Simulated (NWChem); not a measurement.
**Run report: CHCl2F, single-point calculation**

CHCl2F, multiplicity 3, computed with r2SCAN/def2-SVPD, UKS (NWChem 7.3.0).

The run did not end well. The geometry is that of the parent species in another charge or spin state. The geometry comes from this level: PBE0-D4/def2-TZVP.

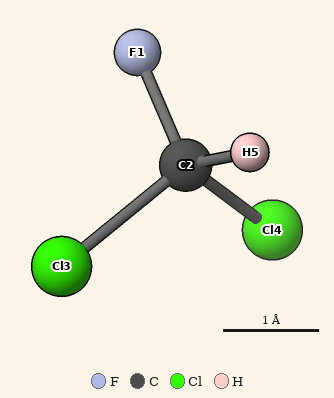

Fig. 1: The input geometry (ball-and-stick view, seen at a tilt; atoms are numbered from 1 in the order of the input). Bond lengths as drawn: C–Cl 1.76 Å, C–F 1.34 Å and C–H 1.09 Å.

Outcome

| quantity | value |
| --- | --- |
| outcome | stopped at the time limit |
| basis functions | 105 |
| hardware | 1 thread of Intel Xeon @ 2.50GHz (Skylake/Cascade Lake), 16 GiB of memory available, shared host |
| wall time | 4.3 min |
| peak memory | 0.12 GiB |

What went wrong

The run was cut off by its time limit, so the output is incomplete.

Input file
```
START job
memory 2200 mb
charge 0

GEOMETRY units angstrom noautosym nocenter noautoz
 F     -0.590600     0.132500     1.230400
 C      0.006400     0.099400     0.030700
 Cl     1.459900    -0.886800     0.126900
 Cl    -1.120400    -0.525200    -1.167100
 H      0.294600     1.106400    -0.262500
END

BASIS spherical bse
 * library def2-SVPD
END

DFT
 xc r2scan
 mult 3
 grid fine
 convergence energy 1e-08
 maxiter 100
 mulliken
END

TASK dft energy
```

Command:
```bash
nwchem job.nw > job.out
```

The program's output
```
Northwest Computational Chemistry Package (NWChem) 7.3.0
             --------------------------------------------------------

           Job information
           ---------------

    nwchem branch   = 7.3.0
    use scalapack   = T
    input           = job.nw
    prefix          = job.
    data base       = ./job.db
    status          = startup
    nproc           =        1

           Memory information
           ------------------

    heap     =     72089596 doubles =      550.0 Mbytes
    stack    =     72089601 doubles =      550.0 Mbytes
    global   =    144179200 doubles =     1100.0 Mbytes (distinct from heap & stack)
    total    =    288358397 doubles =     2200.0 Mbytes
    verify   = yes
    hardfail = no

           Directory information
           ---------------------

  0 permanent = .
  0 scratch   = .

                                NWChem Input Module
                                -------------------

 Scaling coordinates for geometry "geometry" by  1.889725989
 (inverse scale =  0.529177249)

                             Geometry "geometry" -> ""
                             -------------------------

 Output coordinates in angstroms (scale by  1.889725989 to convert to a.u.)

  No.       Tag          Charge          X              Y              Z
 ---- ---------------- ---------- -------------- -------------- --------------
    1 F                    9.0000    -0.59060000     0.13250000     1.23040000
    2 C                    6.0000     0.00640000     0.09940000     0.03070000
    3 Cl                  17.0000     1.45990000    -0.88680000     0.12690000
    4 Cl                  17.0000    -1.12040000    -0.52520000    -1.16710000
    5 H                    1.0000     0.29460000     1.10640000    -0.26250000

      Atomic Mass
      -----------

      F                 18.998400
      C                 12.000000
      Cl                34.968850
      H                  1.007825

 Effective nuclear repulsion energy (a.u.)     211.9542758767

            Nuclear Dipole moment (a.u.)
            ----------------------------
        X                 Y               Z
 ---------------- ---------------- ----------------
     1.4911827776   -39.8896589751   -12.6386763842

            XYZ format geometry
            -------------------
     5
 geometry
 F                    -0.59060000     0.13250000     1.23040000
 C                     0.00640000     0.09940000     0.03070000
 Cl                    1.45990000    -0.88680000     0.12690000
 Cl                   -1.12040000    -0.52520000    -1.16710000
 H                     0.29460000     1.10640000    -0.26250000

 ==============================================================================
                                internuclear distances
 ------------------------------------------------------------------------------
       center one      |      center two      | atomic units |  angstroms
 ------------------------------------------------------------------------------
    2 C                |   1 F                |     2.53307  |     1.34044
    3 Cl               |   2 C                |     3.32426  |     1.75912
    4 Cl               |   2 C                |     3.32427  |     1.75913
    5 H                |   2 C                |     2.05544  |     1.08769
 ------------------------------------------------------------------------------
                         number of included internuclear distances:          4
 ==============================================================================

 ==============================================================================
                                 internuclear angles
 ------------------------------------------------------------------------------
        center 1       |       center 2       |       center 3       |  degrees
 ------------------------------------------------------------------------------
    1 F                |   2 C                |   3 Cl               |   109.44
    1 F                |   2 C                |   4 Cl               |   109.44
    1 F                |   2 C                |   5 H                |   109.66
    3 Cl               |   2 C                |   4 Cl               |   111.56
    3 Cl               |   2 C                |   5 H                |   108.35
    4 Cl               |   2 C                |   5 H                |   108.35
 ------------------------------------------------------------------------------
                            number of included internuclear angles:          6
 ==============================================================================

 Summary of "ao basis" -> "" (spherical)
 ------------------------------------------------------------------------------
       Tag                 Description            Shells   Functions and Types
 ---------------- ------------------------------  ------  ---------------------
 *                         def2-SVPD                  on all atoms

                                 NWChem DFT Module
                                 -----------------

                      Basis "ao basis" -> "ao basis" (spherical)
                      -----
  [basis functions not shown]

 Summary of "ao basis" -> "ao basis" (spherical)
 ------------------------------------------------------------------------------
       Tag                 Description            Shells   Functions and Types
 ---------------- ------------------------------  ------  ---------------------
 F                         def2-SVPD                 9       23   4s3p2d
 C                         def2-SVPD                 8       20   4s2p2d
 Cl                        def2-SVPD                11       27   5s4p2d
 H                         def2-SVPD                 4        8   2s2p

 Summary of "ao basis" -> "ao basis" (spherical)
 ------------------------------------------------------------------------------
       Tag                 Description            Shells   Functions and Types
 ---------------- ------------------------------  ------  ---------------------
 F                         def2-SVPD                 9       23   4s3p2d
 C                         def2-SVPD                 8       20   4s2p2d
 Cl                        def2-SVPD                11       27   5s4p2d
 H                         def2-SVPD                 4        8   2s2p

  Caching 1-el integrals
  itol2e modified to match energy
  convergence criterion.
  tol_rho modified to match energy
  convergence criterion.

            General Information
            -------------------
          SCF calculation type: DFT
          Wavefunction type:  spin polarized.
          No. of atoms     :     5
          No. of electrons :    50
           Alpha electrons :    26
            Beta electrons :    24
          Charge           :     0
          Spin multiplicity:     3
          Use of symmetry is: off; symmetry adaption is: off
          Maximum number of iterations: 100
          AO basis - number of functions:   105
                     number of shells:    43
          Convergence on energy requested:  1.00D-08
          Convergence on density requested:  1.00D-05
          Convergence on gradient requested:  5.00D-04

              XC Information
              --------------
                      r^2SCAN Method XC Functional
               r^2SCAN metaGGA Exchange Functional  1.000
                     r^2SCAN Correlation Potential  1.000

             Grid Information
             ----------------
          Grid used for XC integration:  fine
          Radial quadrature: Mura-Knowles
          Angular quadrature: Lebedev.
          Tag              B.-S. Rad. Rad. Pts. Rad. Cut. Ang. Pts.
          ---              ---------- --------- --------- ---------
          F                   0.50       70          11.0       590
          C                   0.70       70          10.0       590
          Cl                  1.00      123          12.0       770
          H                   0.35       60          10.0       590
          Grid pruning is: on
          Number of quadrature shells:   446
          Spatial weights used:  Erf1

          Convergence Information
          -----------------------
          Convergence aids based upon iterative change in
          total energy or number of iterations.
          Levelshifting, if invoked, occurs when the
          HOMO/LUMO gap drops below (HL_TOL):  1.00D-02
          DIIS, if invoked, will attempt to extrapolate
          using up to (NFOCK): 10 stored Fock matrices.

                    Damping( 0%)  Levelshifting(0.5)       DIIS
                  --------------- ------------------- ---------------
          dE  on:    start            ASAP                start
          dE off:    2 iters        100 iters           100 iters

      Screening Tolerance Information
      -------------------------------
          Density screening/tol_rho:  1.00D-11
          AO Gaussian exp screening on grid/accAOfunc:  18
          CD Gaussian exp screening on grid/accCDfunc:  20
          XC Gaussian exp screening on grid/accXCfunc:  20
          Schwarz screening/accCoul:  1.00D-09

      Superposition of Atomic Density Guess
      -------------------------------------

 Sum of atomic energies:       -1056.08075651

      Non-variational initial energy
      ------------------------------

 Total energy =   -1057.225174
 1-e energy   =   -1881.807443
 2-e energy   =     612.627994
 HOMO         =      -0.382947
 LUMO         =       0.052028

   Time after variat. SCF:      0.5

     ---------------------------------------------
      Total Density - Mulliken Population Analysis
     ---------------------------------------------

    Atom       Charge   Shell Charges
 -----------   ------   -------------------------------------------------------
    1 F    9     9.51   1.99  1.15  0.77 -0.00  3.42  2.03  0.13  0.00  0.02
    2 C    6     4.68   1.99  1.00 -0.07 -0.18  1.32  0.66  0.08 -0.11
    3 Cl  17    17.57   2.00  1.99  1.25  0.68  0.01  5.94  2.05  3.11  0.44  0.04  0.04
    4 Cl  17    17.57   2.00  1.99  1.25  0.68  0.01  5.94  2.05  3.11  0.44  0.04  0.04
    5 H    1     0.67   0.58 -0.06  0.02  0.14

     --------------------------------------------
      Spin Density - Mulliken Population Analysis
     --------------------------------------------

    Atom       Charge   Shell Charges
 -----------   ------   -------------------------------------------------------
    1 F    9     0.05   0.00  0.00 -0.00 -0.02  0.04  0.01  0.01  0.00  0.01
    2 C    6     0.37   0.00  0.14  0.00 -0.06  0.17  0.11  0.01  0.00
    3 Cl  17     0.72   0.00  0.00  0.01 -0.00 -0.01  0.00  0.16  0.26  0.26  0.02  0.01
    4 Cl  17     0.72   0.00  0.00  0.01 -0.00 -0.01  0.00  0.16  0.26  0.26  0.02  0.01
    5 H    1     0.15   0.15 -0.10  0.00  0.09
   Time prior to 1st pass:      0.5

 Grid_pts file          = ./job.gridpts.0
 Record size in doubles =  12289        No. of grid_pts per rec  =   3070
 Max. records in memory =    124        Max. recs in file   = *********

           Memory utilization after 1st SCF pass:
           Heap Space remaining (MW):       37.01            37007348
          Stack Space remaining (MW):       72.09            72088564

   convergence    iter        energy       DeltaE   RMS-Dens  Diis-err    time
 ---------------- ----- ----------------- --------- --------- ---------  ------
 d= 0,ls=0.0,diis     1  -1058.0373293122 -1.27D+03  3.28D-02  3.08D-01     4.6
                                                     1.51D-02  2.77D-01
 d= 0,ls=0.0,diis     2  -1057.6926023624  3.45D-01  9.71D-03  1.16D+00     8.5
                                                     7.77D-03  1.13D+00
 d= 0,ls=0.0,diis     3  -1058.1997782995 -5.07D-01  2.55D-03  1.38D-02    12.5
                                                     1.42D-03  8.04D-03
 d= 0,ls=0.5,diis     4  -1058.2050461325 -5.27D-03  4.58D-04  5.68D-03    16.4
                                                     3.78D-04  6.11D-03
 d= 0,ls=0.5,diis     5  -1058.2069819307 -1.94D-03  3.05D-04  2.47D-04    20.8
                                                     2.62D-04  3.90D-04
  Resetting Diis
 d= 0,ls=0.5,diis     6  -1058.2071843590 -2.02D-04  1.84D-04  3.35D-05    26.7
                                                     1.17D-04  6.14D-05
 d= 0,ls=0.5,diis     7  -1058.2072397313 -5.54D-05  1.23D-04  7.35D-06    31.8
                                                     7.82D-05  1.68D-05
 d= 0,ls=0.5,diis     8  -1058.2072626250 -2.29D-05  8.31D-05  6.48D-06    36.4
                                                     4.56D-05  7.08D-06
 d= 0,ls=0.5,diis     9  -1058.2072768852 -1.43D-05  8.81D-05  2.42D-06    40.6
                                                     3.54D-05  4.81D-06
 d= 0,ls=0.5,diis    10  -1058.2072872331 -1.03D-05  6.53D-05  1.57D-06    45.0
                                                     2.95D-05  3.23D-06
 d= 0,ls=0.5,diis    11  -1058.2072945281 -7.29D-06  5.19D-05  1.05D-06    49.4
                                                     2.33D-05  2.34D-06
 d= 0,ls=0.5,diis    12  -1058.2072998363 -5.31D-06  4.77D-05  7.21D-07    53.5
                                                     2.00D-05  1.71D-06
 d= 0,ls=0.5,diis    13  -1058.2073037930 -3.96D-06  3.63D-05  6.34D-07    57.7
                                                     1.76D-05  1.47D-06
 d= 0,ls=0.5,diis    14  -1058.2073068672 -3.07D-06  3.15D-05  4.74D-07    61.8
                                                     1.51D-05  1.18D-06
 d= 0,ls=0.5,diis    15  -1058.2073092156 -2.35D-06  2.66D-05  4.55D-07    66.1
                                                     1.32D-05  1.02D-06
 d= 0,ls=0.5,diis    16  -1058.2073110866 -1.87D-06  2.72D-05  3.22D-07    70.2
                                                     1.25D-05  8.06D-07
 d= 0,ls=0.5,diis    17  -1058.2073125193 -1.43D-06  2.34D-05  4.43D-07    74.3
                                                     1.12D-05  8.01D-07
 d= 0,ls=0.5,diis    18  -1058.2073137126 -1.19D-06  2.01D-05  4.05D-07    78.5
                                                     1.02D-05  7.10D-07
 d= 0,ls=0.5,diis    19  -1058.2073147154 -1.00D-06  1.88D-05  3.14D-07    82.6
                                                     9.77D-06  5.87D-07
 d= 0,ls=0.5,diis    20  -1058.2073155442 -8.29D-07  1.47D-05  2.87D-07    86.6
                                                     8.88D-06  5.02D-07
 d= 0,ls=0.5,diis    21  -1058.2073162560 -7.12D-07  1.32D-05  2.15D-07    90.9
                                                     8.56D-06  4.17D-07
 d= 0,ls=0.5,diis    22  -1058.2073168434 -5.87D-07  1.16D-05  2.52D-07    95.1
                                                     8.20D-06  3.97D-07
 d= 0,ls=0.5,diis    23  -1058.2073173621 -5.19D-07  9.60D-06  2.68D-07    99.2
                                                     7.67D-06  3.61D-07
 d= 0,ls=0.5,diis    24  -1058.2073178285 -4.66D-07  7.30D-06  2.58D-07   103.4
                                                     7.22D-06  3.27D-07
 d= 0,ls=0.5,diis    25  -1058.2073182513 -4.23D-07  5.92D-06  2.23D-07   107.7
                                                     7.08D-06  2.86D-07
 d= 0,ls=0.5,diis    26  -1058.2073186208 -3.70D-07  4.82D-06  2.35D-07   112.3
                                                     6.60D-06  2.57D-07
 d= 0,ls=0.5,diis    27  -1058.2073189677 -3.47D-07  6.64D-06  1.96D-07   116.4
                                                     7.81D-06  2.23D-07
 d= 0,ls=0.5,diis    28  -1058.2073191979 -2.30D-07  4.30D-06  4.65D-07   120.5
                                                     6.99D-06  2.73D-07
 d= 0,ls=0.5,diis    29  -1058.2073194662 -2.68D-07  2.93D-06  5.45D-07   124.8
                                                     6.29D-06  2.80D-07
 d= 0,ls=0.5,diis    30  -1058.2073197782 -3.12D-07  2.79D-06  4.26D-07   129.6
                                                     5.78D-06  2.42D-07
 d= 0,ls=0.5,diis    31  -1058.2073200640 -2.86D-07  2.84D-06  3.04D-07   133.8
                                                     5.91D-06  2.05D-07
 d= 0,ls=0.5,diis    32  -1058.2073202645 -2.00D-07  2.31D-06  3.65D-07   137.9
                                                     5.66D-06  2.03D-07
 d= 0,ls=0.5,diis    33  -1058.2073204615 -1.97D-07  2.19D-06  3.87D-07   142.0
                                                     5.38D-06  2.00D-07
 d= 0,ls=0.5,diis    34  -1058.2073206522 -1.91D-07  1.66D-06  3.76D-07   146.1
                                                     5.07D-06  1.91D-07
 d= 0,ls=0.5,diis    35  -1058.2073208375 -1.85D-07  1.90D-06  3.35D-07   150.4
                                                     5.04D-06  1.73D-07
 d= 0,ls=0.5,diis    36  -1058.2073209858 -1.48D-07  2.29D-06  3.64D-07   154.7
                                                     5.06D-06  1.72D-07
 d= 0,ls=0.5,diis    37  -1058.2073211154 -1.30D-07  1.28D-06  4.09D-07   158.8
                                                     4.73D-06  1.67D-07
 d= 0,ls=0.5,diis    38  -1058.2073212577 -1.42D-07  1.68D-06  3.89D-07   162.9
                                                     4.75D-06  1.56D-07
 d= 0,ls=0.5,diis    39  -1058.2073213733 -1.16D-07  8.08D-07  4.13D-07   167.0
                                                     4.39D-06  1.48D-07
 d= 0,ls=0.5,diis    40  -1058.2073215074 -1.34D-07  9.48D-07  3.62D-07   171.1
                                                     4.27D-06  1.36D-07
 d= 0,ls=0.5,diis    41  -1058.2073216154 -1.08D-07  1.39D-06  3.55D-07   175.3
                                                     4.23D-06  1.27D-07
 d= 0,ls=0.5,diis    42  -1058.2073217012 -8.58D-08  8.96D-07  3.81D-07   179.4
                                                     3.97D-06  1.28D-07
 d= 0,ls=0.5,diis    43  -1058.2073217958 -9.46D-08  1.20D-06  3.63D-07   183.5
                                                     3.92D-06  1.20D-07
 d= 0,ls=0.5,diis    44  -1058.2073218725 -7.67D-08  1.38D-06  3.71D-07   187.5
                                                     3.85D-06  1.15D-07
 d= 0,ls=0.5,diis    45  -1058.2073219438 -7.13D-08  8.84D-07  3.74D-07   191.8
                                                     3.49D-06  1.08D-07
 d= 0,ls=0.5,diis    46  -1058.2073220360 -9.22D-08  8.26D-07  3.09D-07   196.0
                                                     3.33D-06  9.26D-08
 d= 0,ls=0.5,diis    47  -1058.2073221061 -7.01D-08  1.11D-06  2.84D-07   200.1
                                                     3.03D-06  8.30D-08
 d= 0,ls=0.5,diis    48  -1058.2073221882 -8.22D-08  1.46D-06  2.10D-07   204.4
                                                     2.72D-06  6.62D-08
 d= 0,ls=0.5,diis    49  -1058.2073222678 -7.96D-08  1.18D-06  1.26D-07   208.5
                                                     2.41D-06  4.61D-08
 d= 0,ls=0.5,diis    50  -1058.2073223283 -6.04D-08  5.84D-07  7.35D-08   212.7
                                                     2.20D-06  3.16D-08
 d= 0,ls=0.5,diis    51  -1058.2073223685 -4.02D-08  3.71D-07  5.90D-08   216.9
                                                     2.09D-06  2.85D-08
 d= 0,ls=0.5,diis    52  -1058.2073224016 -3.31D-08  7.73D-07  5.08D-08   221.1
                                                     2.10D-06  2.49D-08
 d= 0,ls=0.5,diis    53  -1058.2073224250 -2.34D-08  5.56D-07  6.07D-08   225.8
                                                     2.00D-06  2.69D-08
 d= 0,ls=0.5,diis    54  -1058.2073224493 -2.43D-08  2.61D-07  6.17D-08   230.0
                                                     1.86D-06  2.53D-08
 d= 0,ls=0.5,diis    55  -1058.2073224760 -2.67D-08  3.07D-07  5.11D-08   234.2
                                                     1.76D-06  2.15D-08
 d= 0,ls=0.5,diis    56  -1058.2073224990 -2.30D-08  1.84D-07  4.46D-08   238.4
                                                     1.68D-06  1.88D-08
 d= 0,ls=0.5,diis    57  -1058.2073225192 -2.02D-08  1.97D-07  4.02D-08   242.5
                                                     1.58D-06  1.70D-08
 d= 0,ls=0.5,diis    58  -1058.2073225382 -1.90D-08  3.75D-07  3.41D-08   246.6
                                                     1.56D-06  1.52D-08
 d= 0,ls=0.5,diis    59  -1058.2073225533 -1.51D-08  8.55D-07  3.49D-08   250.7
                                                     1.68D-06  1.44D-08
 d= 0,ls=0.5,diis    60  -1058.2073225627 -9.34D-09  1.66D-07  4.81D-08   254.9
                                                     1.46D-06  1.60D-08
```
